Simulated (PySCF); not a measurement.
# C4H4S: fields and orbitals, part 2 of 3

Aim: take C4H4S and probe its ring current by NICS, treat its π system by CASSCF and NEVPT2 and compute its lowest excited states.

PySCF 2.14.0; Gaussian basis, gas phase. The steps go on from the part before.

### Step 4. The π active space (def2-svpd)

The input, input.py:

```python
import numpy as np
from pyscf import gto, scf, dft, mcscf, mrpt
from pyscf.mcscf import avas

def solve(mol, dm0=None, hcore=None):
    mf = scf.ROHF(mol) if mol.spin else scf.RHF(mol)
    mf = mf.density_fit(auxbasis='def2-universal-jkfit')
    mf.conv_tol, mf.max_cycle = 1e-8, 80
    if hcore is not None:
        mf.get_hcore = lambda *args: hcore
    mf.kernel(dm0)
    if not mf.converged:
        mf = mf.newton().run(mf.mo_coeff, mf.mo_occ, max_cycle=30)
    assert mf.converged, 'SCF not converged'
    return mf

mol = gto.M(atom='''
C      1.26548     0.70733     0.00000
C      1.26556    -0.70722     0.00000
C      0.01265    -1.22583     0.00000
S     -1.19289    -0.00004     0.00000
C      0.01251     1.22580     0.00000
H      2.15927     1.30509     0.00000
H      2.15942    -1.30488     0.00000
H     -0.28470    -2.25548     0.00000
H     -0.28495     2.25542     0.00000
''', basis='def2-svpd', charge=0, spin=0, verbose=4)
mf = solve(mol)
ncas, nel, orbs = avas.avas(mf, ['C 2pz', 'S 3pz'], threshold=0.5, openshell_option=3)
print('active space', nel, ncas)
assert 2 <= ncas <= 10, 'active space too large or empty'
mc = mcscf.CASSCF(mf, ncas, nel)
mc.natorb, mc.max_cycle_macro = True, 60
mc.fix_spin_(ss=mol.spin / 2 * (mol.spin / 2 + 1))
mc.kernel(orbs)
occ = mc.mo_occ[mc.ncore:mc.ncore + ncas]
print('natural occupations', occ.round(4))
e2 = mrpt.NEVPT(mc).kernel()
out = dict(c=mc.mo_coeff[:, mc.ncore:mc.ncore + ncas], occ=occ, e=mc.e_tot, e2=e2, ehf=mf.e_tot, ok=mc.converged, nel=nel, w0=abs(mc.ci).max() ** 2, dm=mc.make_rdm1())
# the other spin state at the same geometry
other = mol.copy().set(spin=2).build()
mo = scf.ROHF(other).density_fit(auxbasis='def2-universal-jkfit').run()
na = (nel + other.spin) // 2
m2 = mcscf.CASSCF(mo, ncas, (na, nel - na))
m2.natorb = True
m2.fix_spin_(ss=other.spin / 2 * (other.spin / 2 + 1))
m2.kernel(mc.mo_coeff)
e2o = mrpt.NEVPT(m2).kernel()
print('other state above this one / eV: CASSCF', (m2.e_tot - mc.e_tot) * 27.211386, 'NEVPT2', (m2.e_tot + e2o - mc.e_tot - e2) * 27.211386)
np.savez('result.npz', eo=m2.e_tot, e2o=e2o, oko=m2.converged, occo=m2.mo_occ[mc.ncore:mc.ncore + ncas], co=m2.mo_coeff[:, mc.ncore:mc.ncore + ncas], **out)
```

On the command line:

```bash
$ OMP_NUM_THREADS=1 python input.py
```

Log:

```text
[ENV] PYSCF_TMPDIR <dir>
[ENV] PYSCF_MAX_MEMORY 1375
[INPUT] verbose = 4
[INPUT] num. atoms = 9
[INPUT] num. electrons = 44
[INPUT] charge = 0
[INPUT] spin (= nelec alpha-beta = 2S) = 0
[INPUT] symmetry False subgroup None
[INPUT] Mole.unit = angstrom
[INPUT] Symbol           X                Y                Z      unit          X                Y                Z       unit  Magmom
[INPUT]  1 C      1.265480000000   0.707330000000   0.000000000000 AA    2.391410616115   1.336659979689   0.000000000000 Bohr   0.0
[INPUT]  2 C      1.265560000000  -0.707220000000   0.000000000000 AA    2.391561794205  -1.336452109815   0.000000000000 Bohr   0.0
[INPUT]  3 C      0.012650000000  -1.225830000000   0.000000000000 AA    0.023905035476  -2.316482975276   0.000000000000 Bohr   0.0
[INPUT]  4 S     -1.192890000000  -0.000040000000   0.000000000000 AA   -2.254235396732  -0.000075589045   0.000000000000 Bohr   0.0
[INPUT]  5 C      0.012510000000   1.225800000000   0.000000000000 AA    0.023640473818   2.316426283492   0.000000000000 Bohr   0.0
[INPUT]  6 H      2.159270000000   1.305090000000   0.000000000000 AA    4.080428928990   2.466262667909   0.000000000000 Bohr   0.0
[INPUT]  7 H      2.159420000000  -1.304880000000   0.000000000000 AA    4.080712387908  -2.465865825422   0.000000000000 Bohr   0.0
[INPUT]  8 H     -0.284700000000  -2.255480000000   0.000000000000 AA   -0.538005027664  -4.262239479434   0.000000000000 Bohr   0.0
[INPUT]  9 H     -0.284950000000   2.255420000000   0.000000000000 AA   -0.538477459195   4.262126095867   0.000000000000 Bohr   0.0

nuclear repulsion = 203.529460664031
number of shells = 59
number of NR pGTOs = 205
number of NR cGTOs = 139
basis = def2-svpd
ecp = {}

******** <class 'pyscf.df.df_jk.DFRHF'> ********
method = DFRHF
initial guess = minao
damping factor = 0
level_shift factor = 0
DIIS = <class 'pyscf.scf.diis.CDIIS'>
diis_start_cycle = 1
diis_space = 8
diis_damp = 0
SCF conv_tol = 1e-08
SCF conv_tol_grad = None
SCF max_cycles = 80
direct_scf = False
Set gradient conv threshold to 0.0001
Initial guess from minao.
******** <class 'pyscf.df.df.DF'> ********
auxbasis = def2-universal-jkfit
init E= -552.499728837899
  HOMO = -0.215936744848331  LUMO = 0.0344257087205029  gap/eV = 6.81271
cycle= 1 E= -551.016786465588  delta_E= 1.48  |g|= 0.378  |ddm|= 4.94
  HOMO = -0.365528129986746  LUMO = 0.0851462040224032  gap/eV = 12.26347
cycle= 2 E= -551.069715566029  delta_E= -0.0529  |g|= 0.138  |ddm|= 1.17
  HOMO = -0.320554438185556  LUMO = 0.0902671886507865  gap/eV = 11.17903
cycle= 3 E= -551.075474258788  delta_E= -0.00576  |g|= 0.06  |ddm|= 0.596
  HOMO = -0.332181894665204  LUMO = 0.0903273865551113  gap/eV = 11.49706
cycle= 4 E= -551.076769498161  delta_E= -0.0013  |g|= 0.00853  |ddm|= 0.179
  HOMO = -0.332316476819283  LUMO = 0.0904030867946872  gap/eV = 11.50279
cycle= 5 E= -551.076835573102  delta_E= -6.61e-05  |g|= 0.00332  |ddm|= 0.0543
  HOMO = -0.332054006626312  LUMO = 0.0903706012637397  gap/eV = 11.49476
cycle= 6 E= -551.076851402775  delta_E= -1.58e-05  |g|= 0.00145  |ddm|= 0.0214
  HOMO = -0.33217078810507  LUMO = 0.0904199866979067  gap/eV = 11.49928
cycle= 7 E= -551.076853579366  delta_E= -2.18e-06  |g|= 0.000622  |ddm|= 0.00834
  HOMO = -0.33214981542737  LUMO = 0.090404966829893  gap/eV = 11.49830
cycle= 8 E= -551.076853978466  delta_E= -3.99e-07  |g|= 0.000151  |ddm|= 0.00357
  HOMO = -0.332160464459138  LUMO = 0.0904100653610409  gap/eV = 11.49873
cycle= 9 E= -551.076854004334  delta_E= -2.59e-08  |g|= 5.08e-05  |ddm|= 0.00116
  HOMO = -0.332163985182076  LUMO = 0.090407300809876  gap/eV = 11.49875
cycle= 10 E= -551.076854006128  delta_E= -1.79e-09  |g|= 1.55e-05  |ddm|= 0.000258
  HOMO = -0.332165050738442  LUMO = 0.0904075280322894  gap/eV = 11.49879
Extra cycle  E= -551.076854006305  delta_E= -1.77e-10  |g|= 6.76e-06  |ddm|= 6.32e-05
converged SCF energy = -551.076854006305

******** AVAS flags ********
aolabels = ['C 2pz', 'S 3pz']
ncore = 0
minao = minao
threshold = 0.5
with_iao = False
openshell_option = 3
canonicalize = True

** AVAS **
  Total number of HF MOs  is equal to    139
  Number of occupied HF MOs is equal to  22
reference AO indices for minao ['C 2pz', 'S 3pz']:
 [ 4  9 14 23 28]
Option 3: threshold 0.5, num open shell 0
Active from occupied = 3 , eig [0.98966042 0.99359028 0.99552775]
Inactive from occupied = 19
Active from unoccupied = 2 , eig [0.99912028 0.999583  ]
Inactive from unoccupied = 115
Dimensions of active 5
# of alpha electrons 3
# of beta electrons 3
active space 6 5

******** <class 'pyscf.mcscf.df.DFCASSCF'> ********
CAS (3e+3e, 5o), ncore = 19, nvir = 115
max_cycle_macro = 60
max_cycle_micro = 4
conv_tol = 1e-07
conv_tol_grad = None
orbital rotation max_stepsize = 0.02
orbital rotation threshold for CI restart = 0.01
augmented hessian ah_max_cycle = 30
augmented hessian ah_conv_tol = 1e-12
augmented hessian ah_linear dependence = 1e-14
augmented hessian ah_level shift = 1e-08
augmented hessian ah_start_tol = 2.5
augmented hessian ah_start_cycle = 3
augmented hessian ah_grad_trust_region = 3
kf_trust_region = 3
kf_interval = 4
ci_response_space = 4
ci_grad_trust_region = 3
with_dep4 0
natorb = True
canonicalization = True
sorting_mo_energy = False
ao2mo_level = 2
internal_rotation = False
******** <class 'pyscf.fci.addons.SpinPenaltyFCISolver'> ********
max. cycles = 50
conv_tol = 1e-08
davidson only = True
linear dependence = 1e-12
level shift = 0.001
max iter space = 12
nroots = 1
pspace_size = 400
spin = None
DFCASCI/DFCASSCF: density fitting for JK matrix and 2e integral transformation
CASCI E = -551.124165654464  S^2 = 0.0000000
Set conv_tol_grad to 0.000316228
macro iter   1 ( 12 JK    4 micro), CASSCF E = -551.126790129775  dE = -2.62447531e-03  S^2 = 0.0000000
               |grad[o]|=0.0478  |grad[c]|=0.00272  |ddm|=0.0245  |maxRot[o]|=0.0573
macro iter   2 (  6 JK    2 micro), CASSCF E = -551.126790267857  dE = -1.38081873e-07  S^2 = 0.0000000
               |grad[o]|=0.000407  |grad[c]|=1.77e-05  |ddm|=0.000178  |maxRot[o]|=0.000284
macro iter   3 (  1 JK    1 micro), CASSCF E = -551.126790267902  dE = -4.50199877e-11  S^2 = 0.0000000
               |grad[o]|=1.09e-05  |grad[c]|=5.52e-06  |ddm|=7.88e-06  |maxRot[o]|=    0
1-step CASSCF converged in   3 macro ( 19 JK   7 micro) steps
CASSCF canonicalization
Natural occ [1.99504096 1.94545797 1.90765201 0.09340245 0.05844661]
Natural orbital (expansion on meta-Lowdin AOs) in CAS space
               #1        #2        #3        #4        #5
0 C 1s           0.00000   0.00000   0.00000  -0.00000  -0.00000
0 C 2s          -0.00000   0.00000   0.00000  -0.00000   0.00000
0 C 3s           0.00000  -0.00000   0.00000  -0.00000   0.00000
0 C 4s           0.00000   0.00000  -0.00000   0.00000  -0.00000
0 C 2px          0.00000   0.00000   0.00000  -0.00000   0.00000
0 C 2py          0.00000   0.00000   0.00000  -0.00000  -0.00000
0 C 2pz         -0.01985  -0.61287  -0.37205   0.35022  -0.59751
0 C 3px          0.00000  -0.00000   0.00000   0.00000   0.00000
...
<CAS-nat-orb|mo-hf>  23     23      -0.99687617
<CAS-nat-orb|mo-hf>  24     31       0.85007276
<CAS-nat-orb|mo-hf>  24     48       0.45949025
CASSCF energy = -550.987246527654
CASCI E = -550.987246527654  E(CI) = -6.47258318816102  S^2 = 2.0000000

******** <class 'pyscf.mrpt.nevpt2.NEVPT'> ********
NEVPT2 (4e+2e, 5o), ncore = 19, nvir = 115
root = 0
Natural occ [1.9981578  1.87928659 1.05308983 0.95023148 0.1192343 ]
Natural orbital (expansion on meta-Lowdin AOs) in CAS space
               #1        #2        #3        #4        #5
0 C 1s           0.00000   0.00000   0.00000   0.00000  -0.00000
0 C 2s           0.00000   0.00000   0.00000  -0.00000   0.00000
0 C 3s           0.00000  -0.00000   0.00000   0.00000   0.00000
0 C 4s           0.00000   0.00000  -0.00000   0.00000  -0.00000
0 C 2px          0.00000   0.00000   0.00000  -0.00000   0.00000
0 C 2py         -0.00000   0.00000   0.00000   0.00000  -0.00000
0 C 2pz          0.00412  -0.64455  -0.30791   0.27959  -0.63266
0 C 3px         -0.00000  -0.00000  -0.00000   0.00000   0.00000
0 C 3py          0.00000   0.00000  -0.00000  -0.00000  -0.00000
0 C 3pz         -0.01730  -0.01689  -0.00806   0.04770  -0.04762
0 C 3dxy         0.00000  -0.00000   0.00000   0.00000   0.00000
0 C 3dyz        -0.00331   0.01818  -0.01137  -0.03974  -0.00959
0 C 3dz^2        0.00000  -0.00000  -0.00000  -0.00000   0.00000
0 C 3dxz        -0.00533   0.00709   0.01535   0.04453  -0.01207
0 C 3dx2-y2     -0.00000  -0.00000  -0.00000  -0.00000  -0.00000
0 C 4dxy         0.00000  -0.00000   0.00000   0.00000   0.00000
0 C 4dyz        -0.00342  -0.00072   0.00059  -0.01767   0.00138
0 C 4dz^2        0.00000  -0.00000  -0.00000  -0.00000  -0.00000
0 C 4dxz        -0.00040  -0.01067  -0.00479   0.03301  -0.00871
0 C 4dx2-y2      0.00000  -0.00000   0.00000  -0.00000  -0.00000
1 C 1s           0.00000   0.00000  -0.00000   0.00000  -0.00000
1 C 2s           0.00000   0.00000  -0.00000  -0.00000  -0.00000
1 C 3s          -0.00000  -0.00000   0.00000  -0.00000  -0.00000
1 C 4s          -0.00000  -0.00000   0.00000   0.00000   0.00000
1 C 2px          0.00000   0.00000   0.00000  -0.00000  -0.00000
1 C 2py          0.00000   0.00000   0.00000  -0.00000  -0.00000
1 C 2pz          0.00411  -0.64457   0.30787   0.27957   0.63267
1 C 3px         -0.00000   0.00000  -0.00000  -0.00000  -0.00000
1 C 3py         -0.00000   0.00000  -0.00000  -0.00000  -0.00000
1 C 3pz         -0.01730  -0.01689   0.00806   0.04769   0.04762
1 C 3dxy         0.00000  -0.00000   0.00000   0.00000   0.00000
1 C 3dyz         0.00331  -0.01818  -0.01138   0.03975  -0.00960
1 C 3dz^2        0.00000   0.00000   0.00000  -0.00000   0.00000
1 C 3dxz        -0.00533   0.00710  -0.01535   0.04453   0.01206
1 C 3dx2-y2     -0.00000  -0.00000   0.00000  -0.00000   0.00000
1 C 4dxy         0.00000  -0.00000   0.00000   0.00000   0.00000
1 C 4dyz         0.00342   0.00072   0.00059   0.01768   0.00138
1 C 4dz^2       -0.00000   0.00000   0.00000  -0.00000   0.00000
1 C 4dxz        -0.00040  -0.01067   0.00479   0.03300   0.00870
1 C 4dx2-y2     -0.00000  -0.00000   0.00000  -0.00000   0.00000
2 C 1s          -0.00000   0.00000   0.00000   0.00000   0.00000
2 C 2s          -0.00000   0.00000   0.00000  -0.00000   0.00000
2 C 3s           0.00000   0.00000  -0.00000  -0.00000  -0.00000
2 C 4s           0.00000   0.00000  -0.00000  -0.00000   0.00000
2 C 2px         -0.00000   0.00000  -0.00000   0.00000   0.00000
2 C 2py         -0.00000   0.00000  -0.00000   0.00000   0.00000
2 C 2pz          0.25390  -0.26689   0.63411  -0.58979  -0.30349
2 C 3px          0.00000   0.00000  -0.00000  -0.00000   0.00000
2 C 3py          0.00000   0.00000   0.00000  -0.00000   0.00000
2 C 3pz         -0.00693   0.00612   0.03191  -0.06636  -0.04338
2 C 3dxy         0.00000   0.00000  -0.00000   0.00000  -0.00000
2 C 3dyz         0.01840  -0.01084   0.00189   0.02271   0.01209
2 C 3dz^2        0.00000   0.00000   0.00000  -0.00000  -0.00000
2 C 3dxz        -0.01662  -0.02031   0.00503  -0.00092   0.02437
2 C 3dx2-y2     -0.00000   0.00000  -0.00000  -0.00000   0.00000
2 C 4dxy         0.00000   0.00000  -0.00000   0.00000  -0.00000
2 C 4dyz        -0.00146  -0.00147  -0.00949   0.02581   0.00857
2 C 4dz^2        0.00000  -0.00000   0.00000   0.00000  -0.00000
2 C 4dxz        -0.00160  -0.00306  -0.00629   0.00219   0.00343
2 C 4dx2-y2     -0.00000   0.00000   0.00000  -0.00000   0.00000
3 S 1s           0.00000   0.00000   0.00000   0.00000  -0.00000
3 S 2s           0.00000   0.00000   0.00000  -0.00000  -0.00000
3 S 3s          -0.00000   0.00000  -0.00000  -0.00000  -0.00000
3 S 4s          -0.00000   0.00000   0.00000   0.00000  -0.00000
3 S 5s          -0.00000  -0.00000   0.00000   0.00000  -0.00000
3 S 2px         -0.00000  -0.00000  -0.00000   0.00000   0.00000
3 S 2py          0.00000   0.00000  -0.00000  -0.00000   0.00000
3 S 2pz          0.00563   0.00019   0.00000   0.00078  -0.00000
3 S 3px         -0.00000  -0.00000  -0.00000   0.00000   0.00000
3 S 3py          0.00000   0.00000   0.00000  -0.00000   0.00000
3 S 3pz          0.93110   0.15061   0.00005   0.32107  -0.00000
3 S 4px          0.00000   0.00000  -0.00000   0.00000   0.00000
3 S 4py          0.00000   0.00000  -0.00000   0.00000   0.00000
3 S 4pz          0.00045   0.02097   0.00001   0.06201  -0.00000
3 S 5px         -0.00000  -0.00000  -0.00000  -0.00000  -0.00000
3 S 5py          0.00000   0.00000  -0.00000   0.00000  -0.00000
3 S 5pz         -0.02270  -0.01137  -0.00000  -0.01387   0.00000
3 S 3dxy         0.00000  -0.00000   0.00000   0.00000   0.00000
3 S 3dyz         0.00001   0.00000  -0.04686  -0.00001   0.04381
3 S 3dz^2        0.00000  -0.00000  -0.00000  -0.00000  -0.00000
3 S 3dxz         0.02777  -0.01722  -0.00000  -0.08580   0.00000
3 S 3dx2-y2     -0.00000  -0.00000   0.00000  -0.00000   0.00000
3 S 4dxy        -0.00000  -0.00000   0.00000   0.00000   0.00000
3 S 4dyz        -0.00000  -0.00000   0.00652  -0.00000   0.00289
3 S 4dz^2        0.00000  -0.00000  -0.00000  -0.00000  -0.00000
3 S 4dxz        -0.01440  -0.00253  -0.00000  -0.02797   0.00000
3 S 4dx2-y2      0.00000  -0.00000   0.00000  -0.00000   0.00000
4 C 1s          -0.00000   0.00000   0.00000   0.00000  -0.00000
4 C 2s          -0.00000   0.00000  -0.00000  -0.00000  -0.00000
4 C 3s          -0.00000  -0.00000  -0.00000  -0.00000   0.00000
4 C 4s          -0.00000  -0.00000   0.00000  -0.00000  -0.00000
4 C 2px         -0.00000   0.00000  -0.00000   0.00000  -0.00000
4 C 2py          0.00000   0.00000   0.00000  -0.00000   0.00000
4 C 2pz          0.25396  -0.26684  -0.63412  -0.58979   0.30347
4 C 3px          0.00000  -0.00000   0.00000   0.00000   0.00000
4 C 3py         -0.00000   0.00000   0.00000  -0.00000   0.00000
4 C 3pz         -0.00693   0.00613  -0.03191  -0.06637   0.04339
4 C 3dxy         0.00000  -0.00000   0.00000  -0.00000  -0.00000
4 C 3dyz        -0.01840   0.01084   0.00189  -0.02271   0.01209
4 C 3dz^2        0.00000  -0.00000   0.00000   0.00000   0.00000
4 C 3dxz        -0.01662  -0.02031  -0.00503  -0.00091  -0.02437
4 C 3dx2-y2      0.00000  -0.00000   0.00000   0.00000   0.00000
4 C 4dxy         0.00000  -0.00000   0.00000  -0.00000  -0.00000
4 C 4dyz         0.00146   0.00147  -0.00949  -0.02581   0.00857
4 C 4dz^2        0.00000   0.00000   0.00000   0.00000   0.00000
4 C 4dxz        -0.00160  -0.00306   0.00629   0.00219  -0.00343
4 C 4dx2-y2      0.00000  -0.00000   0.00000   0.00000   0.00000
5 H 1s          -0.00000   0.00000  -0.00000   0.00000  -0.00000
5 H 2s          -0.00000   0.00000  -0.00000  -0.00000  -0.00000
5 H 2px         -0.00000  -0.00000   0.00000   0.00000   0.00000
5 H 2py          0.00000  -0.00000   0.00000  -0.00000   0.00000
5 H 2pz         -0.00795  -0.01179  -0.00398   0.03025  -0.02777
5 H 3px         -0.00000  -0.00000   0.00000   0.00000   0.00000
5 H 3py          0.00000   0.00000   0.00000  -0.00000   0.00000
5 H 3pz         -0.00880  -0.00472  -0.00150   0.02102  -0.00037
6 H 1s          -0.00000   0.00000  -0.00000   0.00000   0.00000
6 H 2s           0.00000   0.00000   0.00000   0.00000   0.00000
6 H 2px         -0.00000  -0.00000  -0.00000  -0.00000  -0.00000
6 H 2py         -0.00000   0.00000  -0.00000   0.00000   0.00000
6 H 2pz         -0.00795  -0.01179   0.00398   0.03025   0.02777
6 H 3px         -0.00000  -0.00000  -0.00000  -0.00000  -0.00000
6 H 3py         -0.00000   0.00000  -0.00000  -0.00000  -0.00000
6 H 3pz         -0.00880  -0.00472   0.00150   0.02102   0.00037
7 H 1s           0.00000  -0.00000  -0.00000   0.00000  -0.00000
7 H 2s          -0.00000  -0.00000   0.00000  -0.00000   0.00000
7 H 2px          0.00000   0.00000   0.00000   0.00000   0.00000
7 H 2py          0.00000  -0.00000   0.00000  -0.00000   0.00000
7 H 2pz         -0.00618   0.00242   0.01745  -0.04300  -0.02331
7 H 3px          0.00000   0.00000   0.00000   0.00000   0.00000
7 H 3py         -0.00000  -0.00000   0.00000  -0.00000  -0.00000
7 H 3pz         -0.00832   0.00455   0.00554  -0.01767  -0.00817
8 H 1s           0.00000  -0.00000  -0.00000   0.00000   0.00000
8 H 2s           0.00000  -0.00000   0.00000   0.00000   0.00000
8 H 2px          0.00000  -0.00000  -0.00000   0.00000   0.00000
8 H 2py         -0.00000   0.00000  -0.00000  -0.00000  -0.00000
8 H 2pz         -0.00618   0.00243  -0.01745  -0.04301   0.02331
8 H 3px          0.00000  -0.00000  -0.00000   0.00000   0.00000
8 H 3py         -0.00000   0.00000  -0.00000   0.00000  -0.00000
8 H 3pz         -0.00832   0.00455  -0.00554  -0.01767   0.00817
<CAS-nat-orb|mo-hf>  20     19       0.72396926
<CAS-nat-orb|mo-hf>  20     21       0.68982359
<CAS-nat-orb|mo-hf>  21     19      -0.68810721
<CAS-nat-orb|mo-hf>  21     21       0.72182191
<CAS-nat-orb|mo-hf>  22     22       0.99819176
<CAS-nat-orb|mo-hf>  23     23      -0.99687617
<CAS-nat-orb|mo-hf>  24     31       0.85007276
<CAS-nat-orb|mo-hf>  24     48       0.45949025
Using density fitting integrals for NEVPT2
Sr    (-1)',   E = -0.00873539556612
Si    (+1)',   E = -0.00000000906796
Sijrs (0)  ,   E = -0.35250226125707
Sijr  (+1) ,   E = -0.01775314691384
Srsi  (-1) ,   E = -0.16367586083143
Srs   (-2) ,   E = -0.02434454410464
Sij   (+2) ,   E = -0.00148481553259
Sir   (0)' ,   E = -0.07584647493192
Nevpt2 Energy = -0.644342508205571
other state above this one / eV: CASSCF 3.797178579765139 NEVPT2 4.220509872430449
```

It took 33 s on 1 thread of Intel Xeon Platinum 8488C (Sapphire Rapids), shared host; peak memory 0.36 GiB.

### Step 5. Analysis of result.npz

Natural occupations, CASSCF(6,5):

| orbital | singlet | triplet |
| --- | --- | --- |
| 1 | 1.995 | 1.998 |
| 2 | 1.946 | 1.879 |
| 3 | 1.908 | 1.053 |
| 4 | 0.093 | 0.950 |
| 5 | 0.058 | 0.119 |

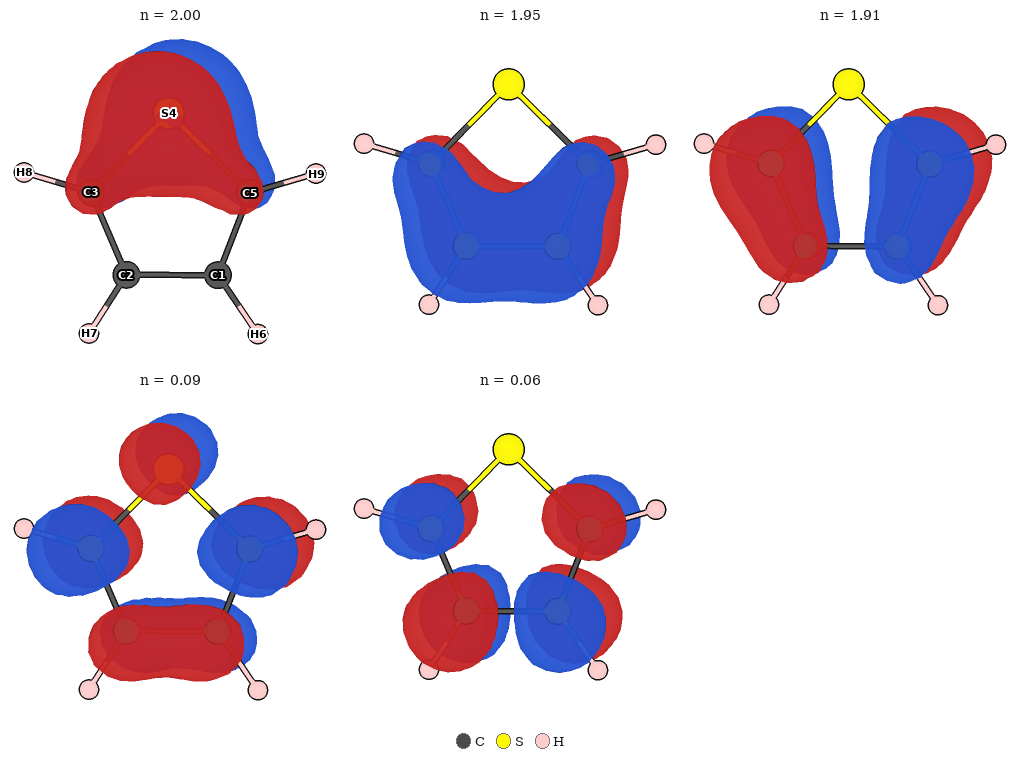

Natural orbitals of the π active space, CASSCF(6,5), singlet state, in order of falling occupation.

**How multiconfigurational is the state?**

The leading determinant weighs 0.93; the effective number of unpaired electrons, Σ n²(2−n)², is 0.09; the most occupied of the weakly occupied orbitals holds 0.09 e, as in an ordinary closed-shell π system. The active space lowers the energy by 1.36 eV against Hartree–Fock.

**Where does the lowest triplet lie relative to the singlet, at this geometry and within this active space?**

4.22 eV above it by NEVPT2 (+3.80 eV by CASSCF). This is a vertical energy for π states alone; a state that uses lone pairs or σ orbitals may lie lower.

(Part 2 of 3 ends here.)
